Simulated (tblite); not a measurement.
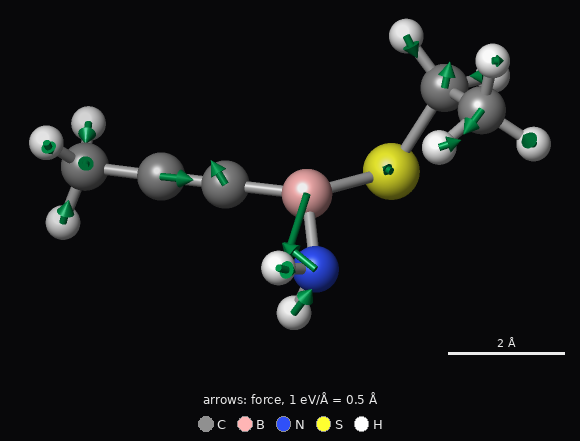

Starting geometry of C₅H₁₀BNS with the computed forces as green arrows. The picture is a ball-and-stick view, seen at a tilt.

All numbers below come from GFN2-xTB geometry optimisation, gas phase (tblite). 

What follows when this structure is relaxed?

It isn't relaxed: the largest force vector, on the B atom, is 2.51 eV/Å. The final displacements have little in common with the starting forces (cosine between the two patterns 0.13). The largest move after the best rigid fit is that of an H atom, 2.45 Å. Largest moves by element: H 2.45 Å, C 1.72 Å, S 1.46 Å, B 1.15 Å, N 1.11 Å. Among the contacts that change: B–N 1.548 → 1.392 Å, B–S 1.893 → 1.821 Å, H–N 1.051 → 1.005 Å, C–H 1.129 → 1.090 Å. Bond angles that change, for instance: B–N–H 104.6° → 122.9°, B–N–H 110.0° → 123.5°, C–B–N 112.7° → 121.3°. Among other motions, groups turn about C–C by about 25°. The energy falls by 49.5 kcal/mol in 207 geometry steps. The run took 2.5 s on 1 thread of Arm Neoverse N1, with other jobs on the host.
